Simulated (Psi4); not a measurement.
Energy and gradient calculation, with input and output: HfF₄

The run: energy and gradient calculation of HfF₄, multiplicity 3, SMILES F[Hf](F)(F)F. Method and program: TPSS/def2-SVP, UKS (Psi4 1.11).

The run did not end well. The geometry is that of the parent species in another charge or spin state. The geometry comes from this level: PBE0-D4/def2-TZVP.

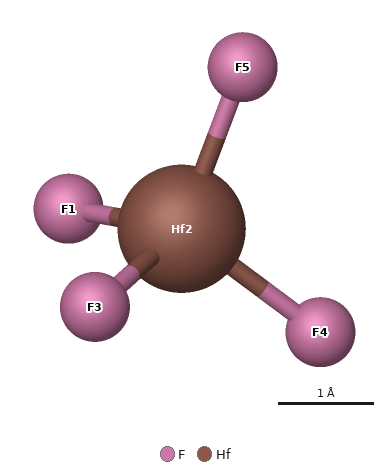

Figure 1. The structure (ball-and-stick view, seen at a tilt; atoms are numbered from 1 in the order of the input). Sticks mark near contacts.

What the run reported:

| quantity | value |
| --- | --- |
| outcome | stopped at the time limit |
| hardware | 1 thread of Intel Xeon @ 2.50GHz (Skylake/Cascade Lake), 189 GiB of memory available, shared host |
| wall time | 4.7 min |
| peak memory | 0.97 GiB |

The run was cut off by its time limit, so the output is incomplete.

The input (f4hf.inp):
```
memory 2200 mb

molecule m {
  0 3
  F     -0.908700    -0.112040     1.661430
  Hf     0.000000     0.000000     0.000000
  F      1.622880    -0.977200     0.099740
  F     -1.093180    -0.727680    -1.368970
  F      0.379000     1.816910    -0.392190
  symmetry c1
}

set basis def2-SVP
set reference uks
set puream true
set e_convergence 1e-09
set d_convergence 1e-08
set scf_type pk
set dft_radial_points 99
set dft_spherical_points 590
set maxiter 100

energy_value, wavefunction = gradient('tpss', return_wfn=True)
oeprop(wavefunction, 'WIBERG_LOWDIN_INDICES', 'MULLIKEN_CHARGES', 'LOWDIN_CHARGES', title='TPSS')
```

Launch command:
```bash
psi4 f4hf.inp f4hf.out -n 1
```

Output:
```
Psi4 1.11 release

gradient() will perform analytic gradient computation.

   => Loading Basis Set <=

    Name: DEF2-SVP
    Role: ORBITAL
    Keyword: BASIS

    !!!  WARNING: ECP capability is in beta. Please check occupations closely.  !!!

         ---------------------------------------------------------
                                   SCF
                              UKS Reference
                        1 Threads,   2098 MiB Core
         ---------------------------------------------------------

  ==> Geometry <==

    Molecular point group: c1
    Full point group: C1

    Geometry (in Angstrom), charge = 0, multiplicity = 3:

       Center              X                  Y                   Z               Mass
    ------------   -----------------  -----------------  -----------------  -----------------
         F           -0.908700000000    -0.112039257701     1.661429257701    18.998403162730
         HF           0.000000000000     0.000000742299    -0.000000742299   179.946557000000
         F            1.622880000000    -0.977199257701     0.099739257701    18.998403162730
         F           -1.093180000000    -0.727679257701    -1.368970742299    18.998403162730
         F            0.379000000000     1.816910742299    -0.392190742299    18.998403162730

  Running in c1 symmetry.

  Rotational constants: A =      0.09246  B =      0.09246  C =      0.09246 [cm^-1]
  Rotational constants: A =   2772.01809  B =   2772.01406  C =   2771.99682 [MHz]
  Nuclear repulsion =  203.528571326276847

  Charge       = 0
  Multiplicity = 3
  Electrons    = 48
  Nalpha       = 25
  Nbeta        = 23

  ==> Algorithm <==

  SCF Algorithm Type is PK.
  DIIS enabled.
  MOM disabled.
  Fractional occupation disabled.
  Guess Type is SAD.
  Energy threshold   = 1.00e-09
  Density threshold  = 1.00e-08
  Integral threshold = 1.00e-12

  ==> Primary Basis <==

  Basis Set: DEF2-SVP
    Blend: DEF2-SVP
    Number of shells: 36
    Number of basis functions: 88
    Number of Cartesian functions: 97
    Spherical Harmonics?: true
    Max angular momentum: 3

  Core potential: DEF2-SVP
    Number of shells: 4
    Number of ECP primitives: 10
    Number of ECP core electrons: 60
    Max angular momentum: 3

  ==> DFT Potential <==

   => LibXC <=

    Version 7.1.2

   => Composite Functional: TPSS <=

    TPSS Meta-GGA XC Functional

    Deriv               =              1
    GGA                 =           TRUE
    Meta                =           TRUE

    Exchange Hybrid     =          FALSE
    MP2 Hybrid          =          FALSE

   => Exchange Functionals <=

    1.0000   XC_MGGA_X_TPSS

   => Correlation Functionals <=

    1.0000   XC_MGGA_C_TPSS

   => LibXC Density Thresholds  <==

    XC_MGGA_C_TPSS:  1.00E-15
    XC_MGGA_X_TPSS:  1.00E-15

   => Molecular Quadrature <=

    Radial Scheme          =       TREUTLER
    Pruning Scheme         =           NONE
    Nuclear Scheme         =       TREUTLER

    Blocking Scheme        =         OCTREE
    BS radius alpha        =              1
    Pruning alpha          =              1
    Radial Points          =             99
    Spherical Points       =            590
    Total Points           =         282610
    Total Blocks           =           2159
    Max Points             =            256
    Max Functions          =             85
    Weights Tolerance      =       1.00E-15

  ==> Integral Setup <==

  Using in-core PK algorithm.
   Calculation information:
      Number of atoms:                   5
      Number of AO shells:              36
      Number of primitives:             67
      Number of atomic orbitals:        97
      Number of basis functions:        88

      Integral cutoff                 1.00e-12
      Number of threads:                 1

  Performing in-core PK
  Using 15338972 doubles for integral storage.
  We computed 183544 shell quartets total.
  Whereas there are 222111 unique shell quartets.

  ==> DiskJK: Disk-Based J/K Matrices <==

    J tasked:                  Yes
    K tasked:                   No
    wK tasked:                  No
    Memory [MiB]:              457
    Schwarz Cutoff:          1E-12

  Cached 50.0% of DFT collocation blocks in 0.613 [GiB].

  Minimum eigenvalue in the overlap matrix is 1.3013220754E-02.
  Reciprocal condition number of the overlap matrix is 3.4894198480E-03.
    Using symmetric orthogonalization.

  ==> Pre-Iterations <==

  SCF Guess: Superposition of Atomic Densities via on-the-fly atomic UHF (no occupation information).

   -------------------------
    Irrep   Nso     Nmo
   -------------------------
     A         88      88
   -------------------------
    Total      88      88
   -------------------------

  ==> Iterations <==

                        Total Energy        Delta E     RMS |[F,P]|

   @UKS iter SAD:  -446.45940242474825   -4.46459e+02   0.00000e+00
   @UKS iter   1:  -446.87716174968386   -4.17759e-01   8.94993e-03 ADIIS/DIIS
   @UKS iter   2:  -445.01653905141677    1.86062e+00   2.64623e-02 ADIIS/DIIS
   @UKS iter   3:  -446.84667401917619   -1.83013e+00   8.57441e-03 ADIIS/DIIS
   @UKS iter   4:  -446.75954112456458    8.71329e-02   9.66652e-03 ADIIS/DIIS
   @UKS iter   5:  -446.88019684341674   -1.20656e-01   7.83281e-03 ADIIS/DIIS
   @UKS iter   6:  -447.07276942500204   -1.92573e-01   3.76582e-03 ADIIS/DIIS
   @UKS iter   7:  -446.96638172480596    1.06388e-01   6.04425e-03 ADIIS/DIIS
   @UKS iter   8:  -447.04403178458563   -7.76501e-02   4.40111e-03 ADIIS/DIIS
   @UKS iter   9:  -447.05284676115639   -8.81498e-03   4.30231e-03 ADIIS/DIIS
[... 21 lines of further cycles ...]
   @UKS iter  31:  -447.07613278749773    2.78889e-02   3.69620e-03 ADIIS/DIIS
   @UKS iter  32:  -447.08230075497420   -6.16797e-03   3.45043e-03 ADIIS/DIIS
   @UKS iter  33:  -447.12580946511383   -4.35087e-02   1.62070e-03 ADIIS/DIIS
   @UKS iter  34:  -447.08415813459976    4.16513e-02   3.50239e-03 ADIIS/DIIS
   @UKS iter  35:  -447.08725772646915   -3.09959e-03   3.40436e-03 ADIIS/DIIS
   @UKS iter  36:  -447.12120728794707   -3.39496e-02   1.95524e-03 ADIIS/DIIS
   @UKS iter  37:  -447.12148759488383   -2.80307e-04   1.92326e-03 ADIIS/DIIS
   @UKS iter  38:  -447.08984019170578    3.16474e-02   3.31054e-03 ADIIS/DIIS
   @UKS iter  39:  -447.09622682803098   -6.38664e-03   3.03038e-03 ADIIS/DIIS
   @UKS iter  40:  -447.11557613026741   -1.93493e-02   2.22245e-03 ADIIS/DIIS
```
